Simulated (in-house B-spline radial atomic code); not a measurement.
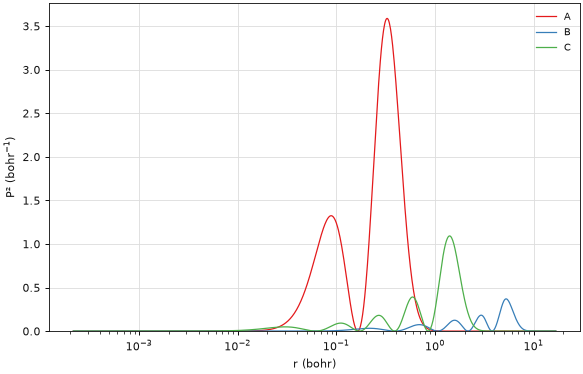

The neptunium ion Np¹²⁺ in the configuration [Kr] 4d9 4f14 5s2 5p6 5d10 6s2 6p1 8f1 (open shells shared over both j by 2j + 1). The calculation used an in-house B-spline radial code at this level: Dirac-Hartree-Fock, average of configuration, Fermi nucleus, basis-set limit.

The plot shows the radial probability densities P² (large components) of 6p3/2, 4d5/2 and 8f5/2.

### Which curve belongs to which orbital?

A is 4d5/2; B is 8f5/2; C is 6p3/2. 4d5/2: outer maximum at 0.327 bohr, ⟨r⟩ = 0.355 bohr, 1 node, eigenvalue −1030 eV; 6p3/2: outer maximum at 1.41 bohr, ⟨r⟩ = 1.44 bohr, 4 nodes, eigenvalue −193.0 eV; 8f5/2: outer maximum at 5.28 bohr, ⟨r⟩ = 4.79 bohr, 4 nodes, eigenvalue −51.0 eV.

Cost: the run behind this took 2.5 s of wall time on one thread (processor not recorded).
